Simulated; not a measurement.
# Layer-resolved density of states of Zr₂CF₂ MXene under 2H-MoSe₂

The density of states of Zr₂CF₂ MXene under 2H-MoSe₂, projected onto the atoms of each layer (PBE-D3(BJ), 24 × 24 k-points in the plane). Symbols along the top name the layers, the dashed line is the Fermi level. The brightest or darkest 1 % of values share one colour.

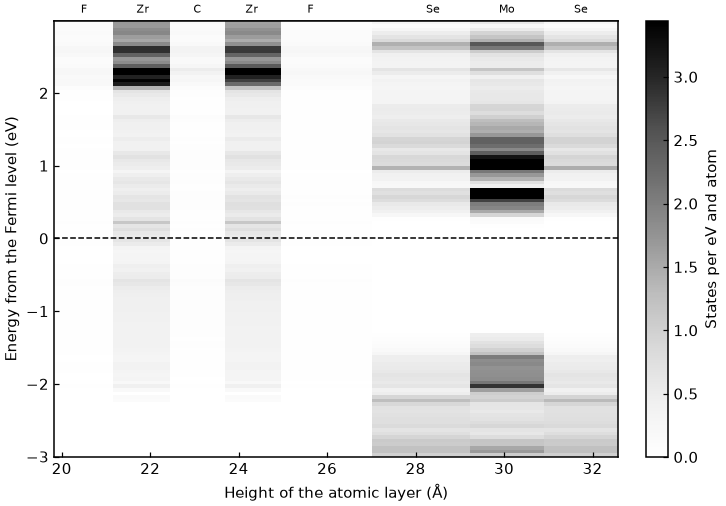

Within 1 eV of the Fermi level the Mo layer at 30.1 Å has the most states, 0.89 per eV and atom, and the F layers at 20.5 and 25.6 Å the fewest, 0.04. Both sheets share one cell in the plane, so at least one of them is strained.

Values given without a source come from calculations.

Run time: 2.2 min on 4 threads of Arm Neoverse V1, shared host (SCF, bands and DOS, PBE-D3(BJ), Zr2MoCSe2F2, 8 atoms, k-mesh 24×24×1, cutoff 420 eV).
